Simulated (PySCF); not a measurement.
The calculation's input:

```
{"job": {"kind": "nmr", "xc": "PBE0", "basis": "pcSseg-1"}, "charge": 0, "multiplicity": 1}
Si     3.078940    -0.754251    -0.001863
N      1.449887    -0.282598     0.242712
C      1.051246     0.847069     1.060207
Si    -0.457393     1.721645     0.280007
N     -1.576603     0.517169    -0.330019
Si    -1.434875    -0.066463    -1.975742
Si    -2.544951    -0.368156     0.799049
Cl    -1.498607    -1.899891     1.577372
H      3.760964     0.424301    -0.546928
H      3.809696    -1.181205     1.204518
H      2.999633    -1.859427    -0.953979
H      0.739425    -0.997505     0.239498
H      1.896291     1.533497     1.118674
H      0.839515     0.528359     2.090563
H     -1.177923     2.510323     1.285364
H     -0.068587     2.544127    -0.861859
H     -0.925021     1.039160    -2.777744
H     -0.556895    -1.236935    -2.048821
H     -2.790188    -0.434906    -2.391914
H     -3.689298    -0.932294     0.097650
H     -2.914176     0.519627     1.892783
```

Run with:

```sh
OMP_NUM_THREADS=1 python probes_run.py task.json out
```

Geometry: GFN2-xTB.

All numbers below come from PBE0/pcSseg-1, SCF density, gas phase, non-relativistic in PySCF.

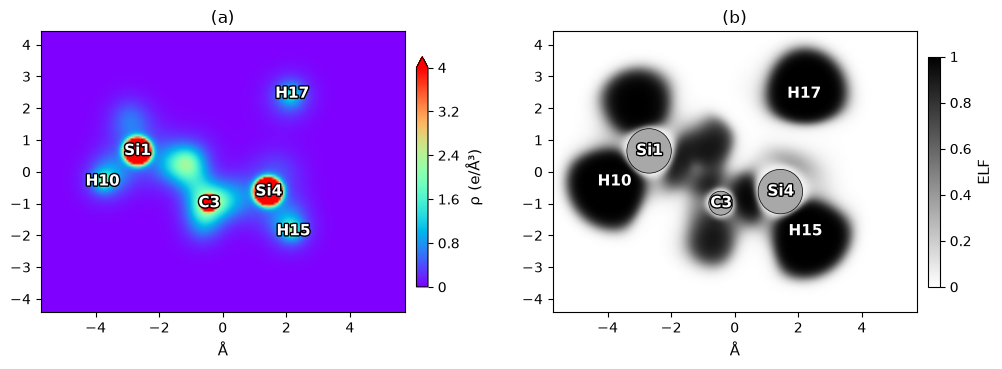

CH13ClN2Si4 (SMILES [SiH3]NC[SiH2]N([SiH3])[SiH2]Cl). (a) total electron density; (b) ELF on the plane of atoms C3, Si4 and H15. Grey discs cover the atomic cores in the ELF map.

### What does the map show?

The section cuts through Si, C and H sites. C–Si (1.91 Å): ρ at the midpoint is about 0.94 e/Å³; the ELF peaks at about 1 between the atoms (a covalent bond). The ELF also peaks beside N2, away from the bonds: lone-pair regions.

Timing: the PBE0/pcSseg-1 NMR shielding run behind this (21 atoms in its input) took 77 s on one thread of Arm Neoverse V1, with a peak memory of 1.1 GiB. The host was shared with other jobs.
